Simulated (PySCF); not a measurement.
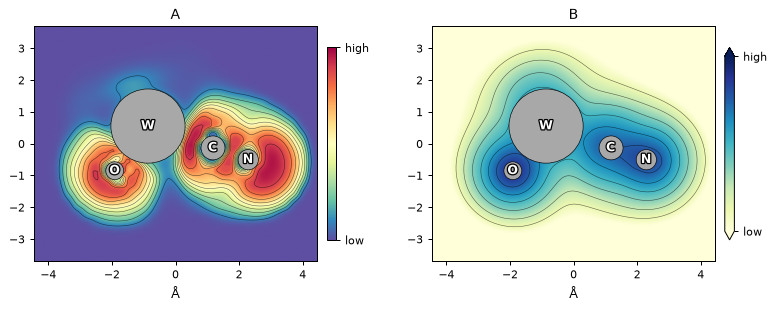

CNO3W (charge −1): 2 fields on the plane of atoms O3, W1 and C5, with unlabelled colour scales. Grey discs cover the atomic cores.

Core potentials replace the inner electrons of W.

Theory: PySCF, RKS r2SCAN, W def2-SVP with ECP60, O def2-SVP, C def2-SVP, N def2-SVP; non-relativistic Hamiltonian with scalar-relativistic core potentials where named; density fitting.

> Which field does each panel show? The fields are: electron density and electron localisation function.

Panel A: electron localisation function. Panel B: electron density. From the grid: C–N (1.17 Å): the density is about 3.4 e/Å³ at the midpoint; the ELF peaks at about 0.85 between the atoms: a multiple bond. W–O (1.75 Å): ρ is about 1.6 e/Å³ halfway; the ELF peaks at about 0.75 in the valence shell of O, 0.5 Å from its nucleus, and drops to about 0.35 between the two atoms.

The PySCF run behind this (6 atoms in its input) took 17 s of wall time on 2 threads of AMD EPYC 9R45 (Zen 5). The host was shared with other jobs.
